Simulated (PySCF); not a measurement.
# C$_{6}$H$_{4}$F$_{2}$: one change and its effect

System: C$_{6}$H$_{4}$F$_{2}$, SMILES Fc1ccccc1F.
Method of run A: GIAO PBE0/pcSseg-2 NMR shielding, non-relativistic, gas phase (PySCF 2.14.0).

The geometry comes from this level: PBE0-D3(BJ)/def2-SVP. Text and figures count atoms from 1; the logs count them from 0 in places.

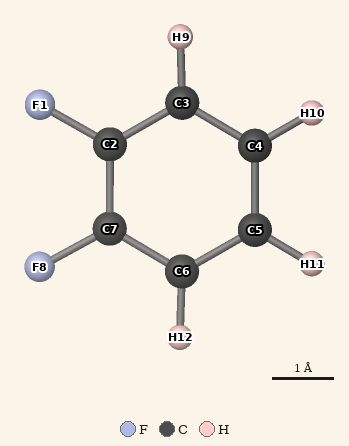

The structure (ball-and-stick view, seen on its broad side; atoms are numbered from 1 in the order of the input). Bond lengths as drawn: C–C 1.39 to 1.40 Å, C–F 1.33 Å and C–H 1.09 Å.

## Input, run A
```
{"job": {"kind": "nmr", "xc": "PBE0", "basis": "pcSseg-2", "pop": false}, "charge": 0, "multiplicity": 1}
F      1.088789    -1.792087    -0.010509
C      0.202178    -0.804934     0.000021
C     -1.158115    -1.076175     0.031259
C     -2.070466    -0.020919     0.042238
C     -1.617593     1.296695     0.023052
C     -0.248812     1.564879    -0.008733
C      0.657444     0.514463    -0.021116
F      1.964230     0.745187    -0.053889
H     -1.481085    -2.119014     0.046249
H     -3.140837    -0.234654     0.066046
H     -2.329441     2.124455     0.032242
H      0.138158     2.585574    -0.024629
```

The first line tells a small driver script what to run in PySCF; the rest is the geometry in Å.

Hardware: 4 threads of Intel Xeon @ 2.50GHz (Skylake/Cascade Lake), 64 GiB of memory available, shared host.

## Output (run A)
```
coarse grid: 11168 points
cycle   1  E = -430.3512885707  dE =  1.435e+00  |g| = 6.393e-01  |ddm| = 3.198e+00
cycle   2  E = -430.2710085803  dE =  8.028e-02  |g| = 9.218e-01  |ddm| = 9.866e-01
cycle   3  E = -430.4200256069  dE = -1.490e-01  |g| = 1.100e-01  |ddm| = 5.770e-01
cycle   4  E = -430.4227216836  dE = -2.696e-03  |g| = 4.774e-02  |ddm| = 1.337e-01
cycle   5  E = -430.4232788398  dE = -5.572e-04  |g| = 1.312e-02  |ddm| = 4.479e-02
cycle   6  E = -430.4233110389  dE = -3.220e-05  |g| = 4.534e-03  |ddm| = 1.140e-02
cycle   7  E = -430.4233159027  dE = -4.864e-06  |g| = 6.675e-04  |ddm| = 3.150e-03
final grid: 111944 points
cycle   8  E = -430.4222586438  dE = -1.007e-04  |g| = 6.756e-03  |ddm| = 5.934e-02
cycle   9  E = -430.4222511580  dE =  7.486e-06  |g| = 9.447e-03  |ddm| = 1.142e-02
cycle  10  E = -430.4222692171  dE = -1.806e-05  |g| = 1.206e-03  |ddm| = 6.113e-03
cycle  11  E = -430.4222694499  dE = -2.328e-07  |g| = 3.021e-04  |ddm| = 1.455e-03
cycle  12  E = -430.4222694650  dE = -1.510e-08  |g| = 1.046e-04  |ddm| = 2.920e-04
cycle  13  E = -430.4222694671  dE = -2.145e-09  |g| = 5.278e-05  |ddm| = 1.072e-04
cycle  14  E = -430.4222694679  dE = -7.414e-10  |g| = 3.692e-06  |ddm| = 3.591e-05
converged SCF energy = -430.4222694679

GIAO shielding tensors (ppm)
atom      isotropic    diamagn.    paramagn.     s11        s22        s33       span
  0 F      315.961     466.697    -150.736    243.828    281.710    422.345    178.517
  1 C       21.071     253.389    -232.318    -45.683     19.239     89.659    135.342
  2 C       57.843     255.778    -197.935    -30.809     41.449    162.888    193.697
  3 C       51.186     252.074    -200.889    -57.482     37.811    173.228    230.709
  4 C       51.299     252.124    -200.825    -57.464     38.221    173.141    230.605
  5 C       57.790     255.753    -197.963    -30.702     41.064    163.007    193.710
  6 C       21.100     253.395    -232.296    -45.637     19.338     89.599    135.236
  7 F      316.247     466.691    -150.444    244.289    282.202    422.250    177.961
  8 H       23.925      30.745      -6.820     20.864     23.724     27.188      6.324
  9 H       23.984      28.922      -4.938     20.684     24.372     26.896      6.212
 10 H       23.978      28.930      -4.952     20.685     24.361     26.887      6.202
 11 H       23.935      30.732      -6.797     20.866     23.742     27.197      6.331
```

For run B the input was changed thus:
```diff
-"xc": "PBE0"
+"xc": "wB97X-D"
```

Predict how the results change.

The total energies belong to different methods, so their difference says nothing on which is more stable or more accurate. The HOMO goes from −7.31 to −9.06 eV. The LUMO goes from −0.70 to 1.06 eV. The dipole moment goes from 2.42 to 2.46 D. Of all shieldings, the largest change is that of F1 and F8, by +6.3 ppm. The functional changes from PBE0 to wB97X-D. The number of SCF iterations is the same.

## Output (run B)
```
coarse grid: 11168 points
cycle   1  E = -430.6604497069  dE =  1.701e+00  |g| = 6.930e-01  |ddm| = 3.093e+00
cycle   2  E = -430.6485775131  dE =  1.187e-02  |g| = 8.010e-01  |ddm| = 8.327e-01
cycle   3  E = -430.7459051846  dE = -9.733e-02  |g| = 6.114e-02  |ddm| = 4.381e-01
cycle   4  E = -430.7465876516  dE = -6.825e-04  |g| = 2.401e-02  |ddm| = 5.128e-02
cycle   5  E = -430.7467089021  dE = -1.213e-04  |g| = 8.132e-03  |ddm| = 2.734e-02
cycle   6  E = -430.7467239755  dE = -1.507e-05  |g| = 1.631e-03  |ddm| = 7.324e-03
cycle   7  E = -430.7467248946  dE = -9.190e-07  |g| = 8.256e-04  |ddm| = 2.207e-03
final grid: 111944 points
cycle   8  E = -430.7455424493  dE = -2.736e-04  |g| = 1.113e-02  |ddm| = 9.945e-02
cycle   9  E = -430.7455369168  dE =  5.532e-06  |g| = 1.313e-02  |ddm| = 1.568e-02
cycle  10  E = -430.7455608253  dE = -2.391e-05  |g| = 4.789e-04  |ddm| = 6.476e-03
cycle  11  E = -430.7455608721  dE = -4.672e-08  |g| = 2.601e-04  |ddm| = 9.432e-04
cycle  12  E = -430.7455608873  dE = -1.519e-08  |g| = 7.793e-05  |ddm| = 2.539e-04
cycle  13  E = -430.7455608891  dE = -1.814e-09  |g| = 1.605e-05  |ddm| = 9.465e-05
cycle  14  E = -430.7455608892  dE = -1.453e-10  |g| = 7.121e-06  |ddm| = 3.490e-05
converged SCF energy = -430.7455608892

GIAO shielding tensors (ppm)
atom      isotropic    diamagn.    paramagn.     s11        s22        s33       span
  0 F      322.294     466.442    -144.148    252.913    289.874    424.094    171.181
  1 C       19.704     252.737    -233.033    -49.957     19.339     89.731    139.688
  2 C       56.336     254.088    -197.751    -34.456     40.199    163.266    197.722
  3 C       49.657     250.671    -201.014    -61.694     36.733    173.932    235.625
  4 C       49.770     250.717    -200.948    -61.684     37.152    173.842    235.526
  5 C       56.272     254.069    -197.798    -34.362     39.800    163.377    197.739
  6 C       19.735     252.735    -233.000    -49.905     19.440     89.671    139.575
  7 F      322.580     466.445    -143.865    253.377    290.354    424.009    170.633
  8 H       24.012      30.759      -6.748     20.956     23.777     27.301      6.345
  9 H       24.069      29.275      -5.205     20.819     24.394     26.995      6.177
 10 H       24.064      29.282      -5.218     20.821     24.383     26.988      6.167
 11 H       24.022      30.751      -6.728     20.960     23.795     27.311      6.352
```

## The two runs side by side

| quantity | run A | run B |
| --- | --- | --- |
| outcome | converged | converged |
| total energy (hartree) | −430.422269 | −430.745561 |
| HOMO (eV) | −7.31 | −9.06 |
| LUMO (eV) | −0.70 | 1.06 |
| dipole moment (D) | 2.42 | 2.46 |
| shielding of F1 (ppm) | 316.0 | 322.3 |
| shielding of C2 (ppm) | 21.1 | 19.7 |
| shielding of C3 (ppm) | 57.8 | 56.3 |
| shielding of C4 (ppm) | 51.2 | 49.7 |
| shielding of C5 (ppm) | 51.3 | 49.8 |
| shielding of C6 (ppm) | 57.8 | 56.3 |
| shielding of F8 (ppm) | 316.2 | 322.6 |
| SCF iterations | 14 | 14 |
| basis functions | 344 | 344 |
| wall time (shared host) | 48 s | 60 s |
